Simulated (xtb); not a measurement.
# Frequency calculation of C4H8MoO5 (charge −1) (part 2 of 2)

The same run, continued: C4H8MoO5, charge −1, multiplicity 2, SMILES [O]=[Mo-]12([O]CC[O]1)[O]CC[O]2; GFN1-xTB (xtb 6.7.1). The geometry was optimised with GFN1-xTB.

Geometry of the input (Å):
```
Mo 0.0019  0.0018  0.6891
O  0.0067  0.0063  2.3615
O  1.8449  0.1226  0.1110
C  2.4229  1.3652  -0.1029
C  1.2831  2.4032  -0.3230
O  0.0784  1.8120  0.0313
H  3.0925  1.3427  -0.9870
H  3.0440  1.6678  0.7665
H  1.2623  2.7233  -1.3857
H  1.4738  3.3121  0.2840
O  -1.8443  -0.1221  0.1223
C  -2.4234  -1.3658  -0.0814
C  -1.2849  -2.4048  -0.3034
O  -0.0783  -1.8118  0.0413
H  -3.0988  -1.3481  -0.9612
H  -3.0389  -1.6640  0.7936
H  -1.2702  -2.7296  -1.3648
H  -1.4720  -3.3109  0.3088
```

What the program printed, continued
```
 ---------------------------------------------------------------------------
     1  42 Mo   5.346 --     2 O    1.901     6 O    0.800    14 O    0.800
                            11 O    0.787     3 O    0.787
     2   8 O    2.080 --     1 Mo   1.901
     3   8 O    1.955 --     4 C    1.003     1 Mo   0.787
     4   6 C    3.957 --     3 O    1.003     7 H    0.969     8 H    0.962
                             5 C    0.946
     5   6 C    3.955 --     6 O    1.000     9 H    0.967    10 H    0.966
                             4 C    0.946
     6   8 O    1.962 --     5 C    1.000     1 Mo   0.800
Molecule has the following symmetry elements: (C2)
It seems to be the C2 point group
     7   1 H    1.020 --     4 C    0.969
     8   1 H    1.016 --     4 C    0.962
     9   1 H    1.018 --     5 C    0.967
    10   1 H    1.018 --     5 C    0.966
    11   8 O    1.955 --    12 C    1.003     1 Mo   0.787
    12   6 C    3.957 --    11 O    1.003    15 H    0.969    16 H    0.962
                            13 C    0.946
    13   6 C    3.955 --    14 O    1.000    17 H    0.967    18 H    0.966
                            12 C    0.946
    14   8 O    1.962 --    13 C    1.000     1 Mo   0.800
    15   1 H    1.020 --    12 C    0.969
    16   1 H    1.016 --    12 C    0.962
    17   1 H    1.018 --    13 C    0.967
    18   1 H    1.018 --    13 C    0.966
 ---------------------------------------------------------------------------

Topologies differ in total number of bonds
Writing topology from bond orders to xtbtopo.mol

 dipole moment from electron density (au)
     X       Y       Z
  -0.0069  -0.0064  -2.4521  total (Debye):    6.233

           -------------------------------------------------
          |               Frequency Printout                |
           -------------------------------------------------
 projected vibrational frequencies (cm⁻¹)
eigval :       -0.00    -0.00    -0.00    -0.00     0.00     0.00
eigval :       31.06    48.67    78.43   117.07   133.62   161.52
eigval :      245.24   245.43   263.19   327.84   354.30   413.32
eigval :      431.21   532.17   549.12   676.42   695.08   847.46
eigval :      848.88   926.34   927.41   951.12  1108.68  1112.35
eigval :     1118.56  1124.24  1143.03  1146.15  1259.45  1259.53
eigval :     1271.39  1271.64  1342.22  1343.26  1345.17  1346.26
eigval :     1505.53  1505.56  1511.84  1513.88  2832.00  2832.20
eigval :     2846.96  2847.41  2857.09  2857.61  2863.63  2867.36
 reduced masses (amu)
   1: 28.33   2: 23.11   3: 44.41   4: 29.58   5: 39.09   6: 19.22   7:  8.12   8:  8.23
   9: 24.65  10: 13.20  11: 13.14  12: 22.69  13: 20.99  14: 23.98  15: 18.76  16: 27.61
  17: 14.71  18: 58.79  19: 36.91  20: 16.79  21: 16.45  22: 12.01  23: 12.62  24:  3.40
  25:  3.56  26:  9.65  27:  9.61  28: 27.36  29: 13.14  30: 12.55  31: 13.20  32: 10.98
  33:  7.44  34:  8.96  35:  1.68  36:  1.67  37:  2.51  38:  2.51  39:  3.36  40:  3.43
  41:  3.38  42:  3.36  43:  1.85  44:  1.85  45:  1.82  46:  1.82  47:  1.87  48:  1.88
  49:  1.72  50:  1.70  51:  1.72  52:  1.76  53:  1.55  54:  1.52
 IR intensities (km·mol⁻¹)
   1:  3.07   2:  0.83   3:  5.86   4:  2.66   5:  3.25   6:  0.86   7:  0.02   8:  0.80
   9:  8.72  10:  0.01  11:  2.71  12:  1.65  13: 68.12  14: 29.54  15: 23.26  16: 55.30
  17:  0.11  18:196.92  19:214.15  20:104.66  21: 11.46  22:  1.47  23:124.42  24:  1.88
  25: 11.56  26:  6.28  27:  0.18  28:117.49  29:  0.67  30:235.10  31: 30.14  32:  6.10
  33: 46.94  34:  3.56  35:  3.37  36:  0.13  37:  1.57  38: 13.26  39:  0.23  40: 22.57
  41:  2.96  42:  0.08  43:  0.24  44:  0.41  45: 14.93  46:  0.44  47: 20.25  48:  9.86
  49: 55.03  50:159.68  51:164.98  52:112.08  53:288.77  54: 99.82
 Raman intensities (Ä⁴*amu⁻¹)
   1:  0.00   2:  0.00   3:  0.00   4:  0.00   5:  0.00   6:  0.00   7:  0.00   8:  0.00
   9:  0.00  10:  0.00  11:  0.00  12:  0.00  13:  0.00  14:  0.00  15:  0.00  16:  0.00
  17:  0.00  18:  0.00  19:  0.00  20:  0.00  21:  0.00  22:  0.00  23:  0.00  24:  0.00
  25:  0.00  26:  0.00  27:  0.00  28:  0.00  29:  0.00  30:  0.00  31:  0.00  32:  0.00
  33:  0.00  34:  0.00  35:  0.00  36:  0.00  37:  0.00  38:  0.00  39:  0.00  40:  0.00
  41:  0.00  42:  0.00  43:  0.00  44:  0.00  45:  0.00  46:  0.00  47:  0.00  48:  0.00
  49:  0.00  50:  0.00  51:  0.00  52:  0.00  53:  0.00  54:  0.00
 output can be read by thermo (or use thermo option).
 writing <g98.out> molden fake output.
 recommended (thermochemical) frequency scaling factor: 1.0
           -------------------------------------------------
          |             Thermodynamic Functions             |
           -------------------------------------------------

c2  symmetry found (for desy threshold:  0.10E+00) used in thermo

          ...................................................
          :                      SETUP                      :
          :.................................................:
          :  # frequencies                          48      :
          :  # imaginary freq.                       0      :
          :  linear?                             false      :
          :  only rotor calc.                    false      :
          :  symmetry                               c2      :
          :  rotational number                       2      :
          :  scaling factor                  1.0000000      :
          :  rotor cutoff                   50.0000000 cm⁻¹ :
          :  imag. cutoff                  -20.0000000 cm⁻¹ :
          :.................................................:

    mode    ω/cm⁻¹     T·S(HO)/kcal·mol⁻¹    T·S(FR)/kcal·mol⁻¹   T·S(vib)
   ------------------------------------------------------------------------
       1     31.06    -1.71753 ( 12.96%)    -1.19729 ( 87.04%)    -1.26471
       2     48.67    -1.45225 ( 47.30%)    -1.06436 ( 52.70%)    -1.24783
       3     78.43    -1.17164 ( 85.83%)    -0.92305 ( 14.17%)    -1.13641
       4    117.07    -0.93861 ( 96.78%)    -0.80443 (  3.22%)    -0.93429
       5    133.62    -0.86262 ( 98.08%)    -0.76528 (  1.92%)    -0.86075
       6    161.52    -0.75490 ( 99.09%)    -0.70912 (  0.91%)    -0.75448
       7    245.24    -0.52609 ( 99.83%)    -0.58542 (  0.17%)    -0.52619
       8    245.43    -0.52569 ( 99.83%)    -0.58519 (  0.17%)    -0.52579
       9    263.19    -0.48911 ( 99.87%)    -0.56450 (  0.13%)    -0.48921
   ------------------------------------------------------------------------

   temp. (K)  partition function   enthalpy   heat capacity  entropy
                                   cal/mol     cal/K/mol   cal/K/mol   J/K/mol
 298.15  VIB  0.808E+04             5275.869     30.972     33.231
         ROT  0.388E+06              888.752      2.981     28.552
         INT  0.313E+10             6164.622     33.952     61.784
         TR   0.342E+28             1481.254      4.968     42.208
         TOT                        7645.8754    38.9206   103.9918   435.1017

       T/K    H(0)-H(T)+PV         H(T)/Eh          T*S/Eh         G(T)/Eh
   ------------------------------------------------------------------------
    298.15    0.121845E-01    0.139393E+00    0.494099E-01    0.899827E-01
   ------------------------------------------------------------------------

         :::::::::::::::::::::::::::::::::::::::::::::::::::::
         ::                  THERMODYNAMIC                  ::
         :::::::::::::::::::::::::::::::::::::::::::::::::::::
         :: total free energy         -38.665527734196 Eh   ::
         ::.................................................::
         :: total energy              -38.755510475487 Eh   ::
         :: zero point energy           0.127208129267 Eh   ::
         :: G(RRHO) w/o ZPVE           -0.037225387976 Eh   ::
         :: G(RRHO) contrib.            0.089982741291 Eh   ::
         :::::::::::::::::::::::::::::::::::::::::::::::::::::

           -------------------------------------------------
          | TOTAL ENERGY              -38.755510475487 Eh   |
          | TOTAL ENTHALPY            -38.616117868118 Eh   |
          | TOTAL FREE ENERGY         -38.665527734196 Eh   |
          | GRADIENT NORM               0.000046632643 Eh/α |
          | HOMO-LUMO GAP               2.518028150537 eV   |
           -------------------------------------------------

------------------------------------------------------------------------
------------------------------------------------------------------------
 total:
 *  cpu-time:     0 d,  0 h,  0 min,  5.689 sec
 * ratio c/w:     0.918 speedup
 SCF:
 *  cpu-time:     0 d,  0 h,  0 min,  0.059 sec
 * ratio c/w:     0.679 speedup
 analytical hessian:
 *  cpu-time:     0 d,  0 h,  0 min,  5.599 sec
 * ratio c/w:     0.922 speedup
```

File vibspectrum
```
$vibrational spectrum
#  mode     symmetry     wave number   IR intensity    selection rules
#                         cm**(-1)      (km*mol⁻¹)        IR
     1                      -0.00         0.00000          -
     2                      -0.00         0.00000          -
     3                      -0.00         0.00000          -
     4                      -0.00         0.00000          -
     5                       0.00         0.00000          -
     6                       0.00         0.00000          -
     7        a             31.06         0.01831         YES
     8        a             48.67         0.79581         YES
     9        a             78.43         8.71598         YES
    10        a            117.07         0.00652         NO
    11        a            133.62         2.71365         YES
    12        a            161.52         1.65119         YES
    13        a            245.24        68.12249         YES
    14        a            245.43        29.53939         YES
    15        a            263.19        23.26276         YES
    16        a            327.84        55.30467         YES
    17        a            354.30         0.10632         YES
    18        a            413.32       196.91963         YES
    19        a            431.21       214.14991         YES
    20        a            532.17       104.65941         YES
    21        a            549.12        11.46201         YES
    22        a            676.42         1.47451         YES
    23        a            695.08       124.41671         YES
    24        a            847.46         1.87661         YES
    25        a            848.88        11.56113         YES
    26        a            926.34         6.28213         YES
    27        a            927.41         0.18377         YES
    28        a            951.12       117.49246         YES
    29        a           1108.68         0.66997         YES
    30        a           1112.35       235.10081         YES
    31        a           1118.56        30.14191         YES
    32        a           1124.24         6.10318         YES
    33        a           1143.03        46.93932         YES
    34        a           1146.15         3.55590         YES
    35        a           1259.45         3.36628         YES
    36        a           1259.53         0.13470         YES
    37        a           1271.39         1.56866         YES
    38        a           1271.64        13.25523         YES
    39        a           1342.22         0.22584         YES
    40        a           1343.26        22.57375         YES
    41        a           1345.17         2.95883         YES
    42        a           1346.26         0.08034         YES
    43        a           1505.53         0.24171         YES
    44        a           1505.56         0.41022         YES
    45        a           1511.84        14.92519         YES
    46        a           1513.88         0.43983         YES
    47        a           2832.00        20.24737         YES
    48        a           2832.20         9.86255         YES
    49        a           2846.96        55.03263         YES
    50        a           2847.41       159.68006         YES
    51        a           2857.09       164.97995         YES
    52        a           2857.61       112.08404         YES
    53        a           2863.63       288.77046         YES
    54        a           2867.36        99.81982         YES
$end
```

Standard error
```
normal termination of xtb
```

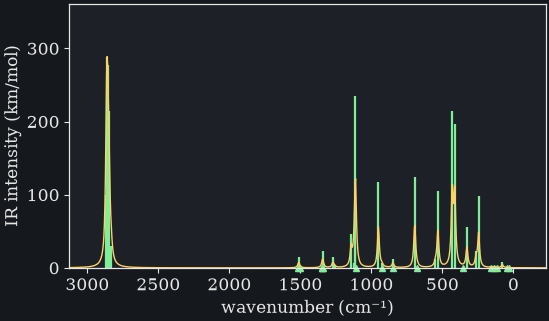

Figure 1. Harmonic infrared spectrum, unscaled: sticks (degenerate modes added up, dark ones marked on the axis) with a Lorentzian envelope of 16 cm⁻¹ full width, scaled to the tallest stick. 48 modes from 31 to 2867 cm⁻¹, none imaginary. The strongest line is at 2864 cm⁻¹ (289 km/mol).

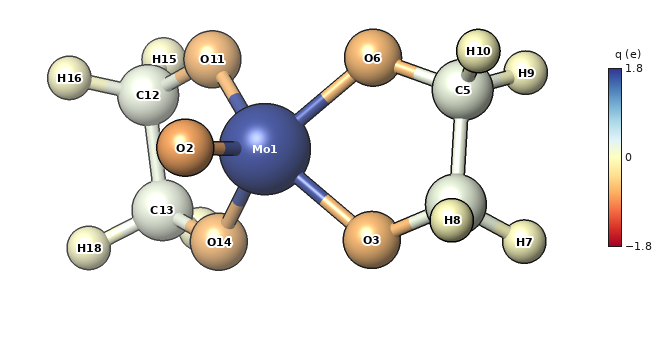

Figure 2. Mulliken charges, as the colour of each atom (ball-and-stick view, seen at a tilt; atoms are numbered from 1 in the order of the input). By element: Mo +1.68, O −0.75 to −0.64, C +0.20 and H −0.03 to −0.02 e.

Results in brief

| quantity | value |
| --- | --- |
| outcome | converged |
| electrons treated | 61 |
| total energy | −38.755510 hartree |
| dispersion energy | −0.008201 hartree |
| basis functions | 62 |
| zero-point energy | 0.127208 hartree |
| wavenumbers, lowest and highest | 31 and 2867 cm⁻¹ |
| hardware | 1 thread of Intel Xeon @ 2.50GHz (Skylake/Cascade Lake), 189 GiB of memory available, shared host |
| wall time | 6.4 s |
| peak memory | 0.073 GiB |

Settings noted for this run: method = gfn1-xtb; task = frequencies; x = {"hess_scc_accuracy": 1}; geo = {"prev": "A"}. Also noted for this run: no spin polarisation: high-spin states lie too high.
